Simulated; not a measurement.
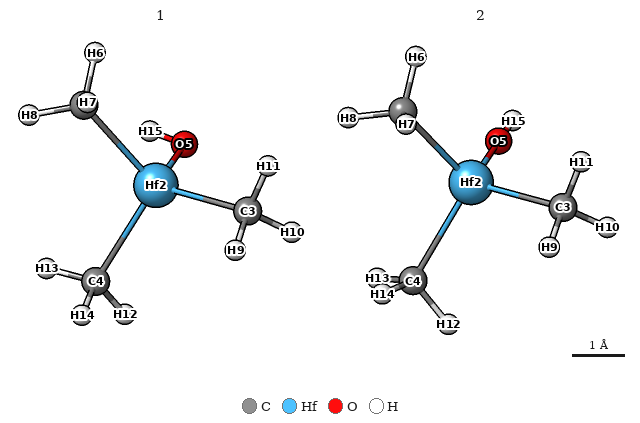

Two geometries of C₃H₁₀HfO, drawn at one scale. One is the start of a relaxation, the other its converged end. Style: ball-and-stick. Shown at a tilt.

Theory: RKS PBE0-D4/def2-TZVP. Set-up: force threshold 0.005 eV/Å; at most 150 steps.

> Which one is relaxed?

Structure 2 is the relaxed one. The start comes from GFN2-xTB. The energy falls by 0.193 eV in 25 accepted moves (31 points after the start). Largest force component: 0.38 eV/Å at the start, 0.0024 eV/Å at the end. The line search rejected the trial steps at points 8, 10, 16, 22, 24, 26 of the run, counted from 0. The forces were under the threshold at step 14 (counted from 0), but the run went on from there. An H atom moves most after the best rigid fit: 0.90 Å. By element the largest moves are H 0.90 Å, C 0.23 Å, O 0.18 Å, Hf 0.17 Å. Among the contacts that change: C–Hf 2.271 → 2.225 Å, Hf–O 1.926 → 1.912 Å, H–O 0.961 → 0.951 Å. Among the angles between lasting bonds that change: Hf–O–H 119.3° → 179.6°, C–Hf–O 104.2° → 111.1°, C–Hf–C 112.9° → 107.9°. Among other motions, groups turn about C–Hf by about 30°.

Time and hardware: the PBE0-D4/def2-TZVP relaxation behind this (15 atoms in its input) took 2.8 min (wall time) on 4 threads of Arm Neoverse V1. Launch command: `dft run in.yaml --threads 4 --pin off --events-out ev --progress --plain --max-ram 11315MiB`. The host was shared with other jobs. The program was a development build.
